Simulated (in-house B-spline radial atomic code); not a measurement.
The Fr¹⁶⁺ ion in the configuration [Xe] 4f14 5d3 (open shells shared over both j by 2j + 1). Level of theory: Dirac-Hartree-Fock, average of configuration, Fermi nucleus, basis-set limit. Computed with an in-house B-spline radial code. One electron is taken from each of the shells shown in turn, and the ion is relaxed; bars are coloured by l. Wanted, and plotted below: the relaxation energy, Koopmans' value −ε less the difference of self-consistent energies.

Among the shells shown the largest bar is that of 1s. 1s: −ε = 102.2 keV, relaxed 102.1 keV, relaxation 91.0 eV; 2s: −ε = 19.11 keV, relaxed 19.06 keV, relaxation 51.3 eV; 2p1/2: −ε = 18.37 keV, relaxed 18.32 keV, relaxation 56.7 eV; 2p3/2: −ε = 15.46 keV, relaxed 15.41 keV, relaxation 51.7 eV; 3s: −ε = 5028 eV, relaxed 5002 eV, relaxation 25.8 eV; 3p1/2: −ε = 4697 eV, relaxed 4669 eV, relaxation 27.2 eV; 3p3/2: −ε = 4027 eV, relaxed 4003 eV, relaxation 24.4 eV; 4s: −ε = 1492 eV, relaxed 1484 eV, relaxation 8.11 eV.

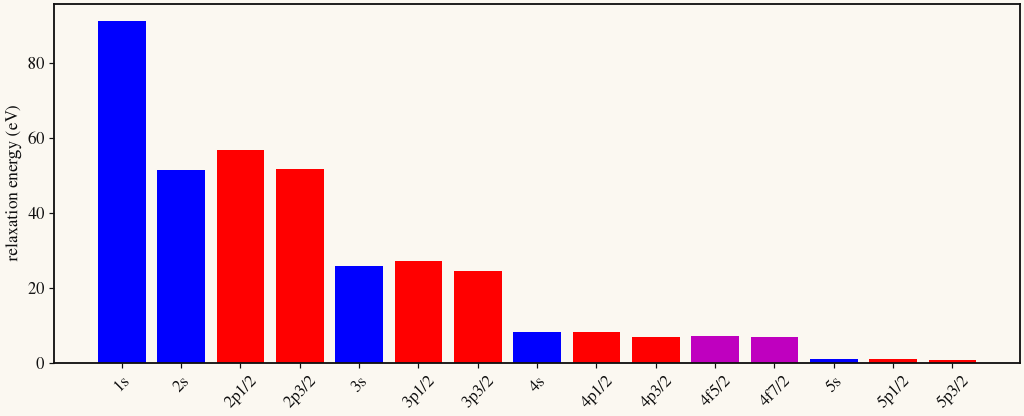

Timing: 16 timed runs behind this took 1.1 to 1.7 s of wall time each (median 1.6 s), on one thread (processor not recorded).
